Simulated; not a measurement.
**A ladder of methods for SiHClO (SMILES O[Si]Cl)**

SiHClO has 4 atoms, charge 0, and is taken as a singlet. As SMILES, `O[Si]Cl`. The shape is that of a PBE0-D4/def2-TZVP optimisation.

```csv
atom,x (Å),y (Å),z (Å)
O,-0.9118,0.4502,-0.3087
Si,-0.4342,-0.7897,0.6470
Cl,1.6623,-0.7010,0.4214
H,-0.2608,0.9804,-0.7800
```

Quantity: the energy change with the O1–Si2 bond stretched from 1.637 to 3.273 Å, in eV. The values are calculated.

| level | kind | program | value (eV) | less FCI/STO-3G | CPU time (all runs) |
| --- | --- | --- | --- | --- | --- |
| SVWN5/STO-3G (restricted) | LDA | unnamed code | 6.43 | +1.85 | 2.3 s |
| revPBE/STO-3G (restricted) | GGA | unnamed code | 5.70 | +1.12 | 3.5 s |
| B3LYP/STO-3G (restricted) | global hybrid | unnamed code | 6.67 | +2.09 | 3 s |
| PBE0/STO-3G (restricted) | global hybrid | unnamed code | 6.96 | +2.38 | 3 s |
| HSE06/STO-3G (restricted) | range-separated hybrid | unnamed code | 6.92 | +2.34 | 3.8 s |
| MP2/STO-3G (restricted) | perturbation theory | unnamed code | 5.86 | +1.28 | 0.59 s |
| CCSDT(Q)/STO-3G (restricted) | coupled cluster or CI | unnamed code | 4.60 | +0.02 | 1.3 s |
| CCSDT/STO-3G (restricted) | coupled cluster or CI | unnamed code | 4.61 | +0.03 | 1.3 s |
| FCI/STO-3G | exact in the basis | unnamed code | 4.58 | 0.00 | 7.4 s |

FCI/STO-3G is exact within its basis and frozen core, so for wave-function methods in that basis the difference is their error; functionals converge differently with the basis, so for them it is only a difference. The first shape isn't each level's own minimum. The values span 4.58 to 6.96 eV. All rows use very small basis sets, so even the best lies far from the true value. CPU times are rough (shared hosts): they show what a rung costs within a factor of a few.

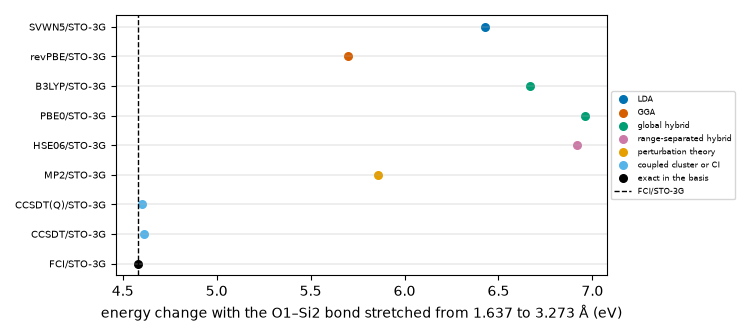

The values of the table, level by level.

Hardware used for the timed runs behind this: one thread of Arm Neoverse V1. The machines were shared, and the program was a development build.
